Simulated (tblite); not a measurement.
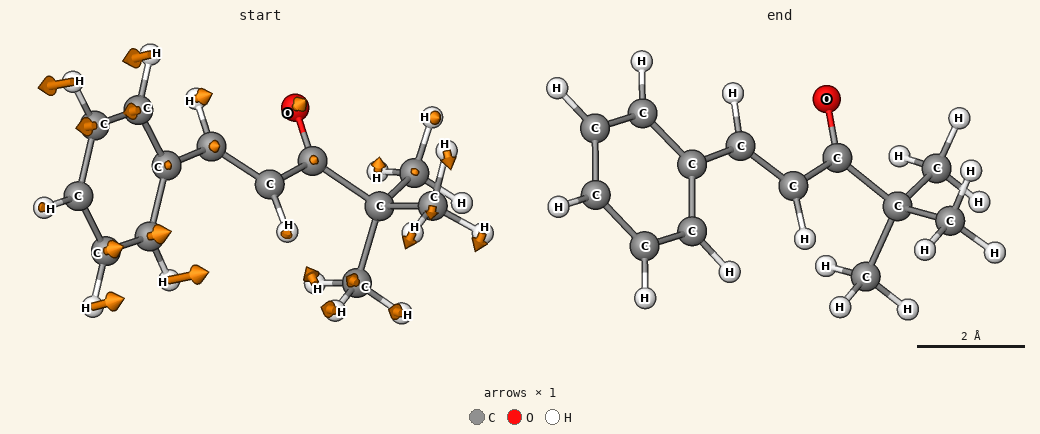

The structure of C₁₃H₁₆O before (left) and after (right) a relaxation, at one scale. The orange arrows give the displacements, at their true length.

Style: ball-and-stick. Shown from a free direction.

These are results of tblite, GFN2-xTB geometry optimisation, gas phase, not measurements. 

### Summarise the run.

An H atom moves most after the best rigid fit: 1.03 Å. By element the largest moves are H 1.03 Å, C 0.58 Å, O 0.37 Å. Some distances before and after: C–C 1.502 → 1.471 Å, C–C 1.556 → 1.533 Å, C–C 1.470 → 1.448 Å, C–H 1.108 → 1.087 Å. Bond angles that change, for instance: C–C–C 123.4° → 127.8°, C–C–H 120.2° → 116.6°, H–C–H 106.6° → 108.9°. Among other motions, torsion angles change about C–C by about 35°. Over 156 geometry steps the energy falls by 14.7 kJ/mol.

Timing: the GFN2-xTB geometry optimisation behind this (30 atoms in its input) needed 1.9 s of wall time on 2 threads of Intel Xeon Platinum 8488C, with a peak memory of 0.18 GiB. The host was shared with other jobs.
